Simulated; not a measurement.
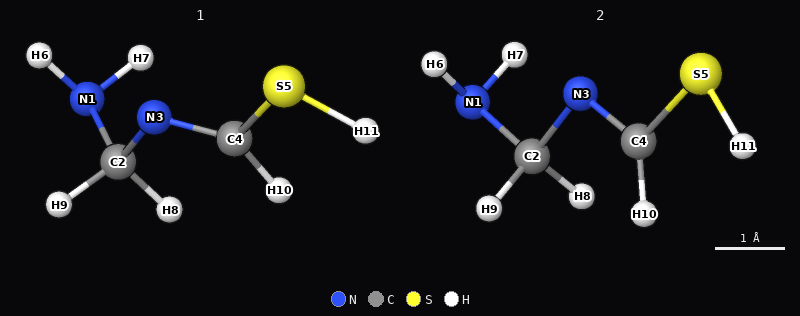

Two geometries of C2H6N2S (coarse preliminary run), drawn at one scale. One is the start of a relaxation, the other its converged end. The picture is a ball-and-stick view, seen from a free direction.

Computed with an electronic-structure code, RKS PBE-D4/def2-SVP. (force threshold 0.03 eV/Å; at most 200 steps)

Q: Which geometry has the lower energy?

A: Structure 1 is the relaxed one. The start comes from a force field. The largest move after the best rigid fit is that of H10, 0.78 Å. By element the largest moves are H 0.78 Å, N 0.65 Å, S 0.44 Å, C 0.25 Å. Among the contacts that change: C4–H10 1.068 → 1.120 Å, N3–C4 1.315 → 1.273 Å, N1–H6 1.066 → 1.029 Å, C2–H9 1.141 → 1.113 Å. Among the angles between lasting bonds that change: C2–N3–C4 108.8° → 118.0°, C2–N1–H6 100.7° → 109.1°, N3–C4–S5 113.6° → 120.9°. Among other motions, groups turn about C2–N3 by about 50°. The energy falls by 43.7 kJ/mol in 15 accepted moves (18 points after the start). Largest force component: 3.2 eV/Å at the start, 0.017 eV/Å at the end. The line search rejected the trial steps at points 8, 12, 17 of the run, counted from 0.

A run of the calculation behind this (11 atoms in its input) took 17 s (wall time) on 4 threads of Arm Neoverse V2. Command: `dft run in.yaml --threads 4 --pin off --events-out ev --progress --plain --max-ram 10444MiB`. The host was shared, so the time is rough. The program was a development build.
